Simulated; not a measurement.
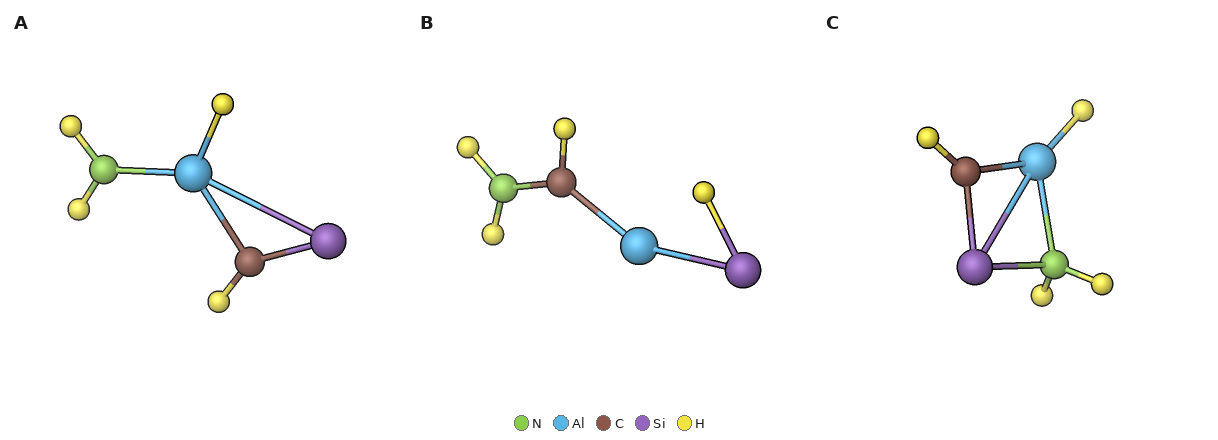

3 stationary structures of one formula. Geometries: PBE0-D4/def2-TZVP. Electronic energies: ωB97M-V/def2-TZVPP, without zero-point energy. No frequency run is at hand to confirm each as a minimum. Each is one conformer, not always the lowest.

> Which structure is the most stable?

C is lowest (Cs); A lies 0.313 eV above it (Cs), B lies 3.573 eV above it.

Timing: 3 timed runs behind this (wB97M-V/def2-TZVPP; inputs of 8 atoms) needed 11 to 12 s of wall time each, on 2 threads of Arm Neoverse V2. The hosts were shared, and the program was a development build.
